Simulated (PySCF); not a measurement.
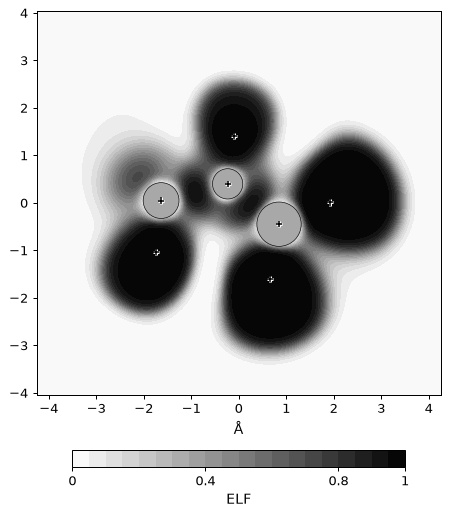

The ELF on a plane through atoms (crosses mark nuclei in the plane; grey discs cover the cores).

Method: CAM-B3LYP/def2-SVPD, SCF density, gas phase in PySCF.

Candidates:
A. C4H7CuN2 (SMILES [CH3][Cu]<-[c-]1[nH]cc[nH+]1)
B. CH11BN2Si
C. Cl3GaH3P (SMILES [PH3]->[Ga]([Cl])([Cl])[Cl])

Which system is this?

Answer. Candidate B: CH11BN2Si on the plane of atoms B3, N2 and H9, which holds C, N, B and H. B–N (1.38 Å): the ELF peaks at about 0.95 between the atoms; a short, strongly polar bond. C–N (1.44 Å): the ELF peaks at about 0.95 between the atoms; a shared electron pair.

Time and hardware: 3 timed runs behind this (TDDFT CAM-B3LYP/def2-SVPD; inputs of 8 to 16 atoms) took 27 s to 2.1 min of wall time each, on one thread of Arm Neoverse V1 or Arm Neoverse V2. The hosts were shared with other jobs.
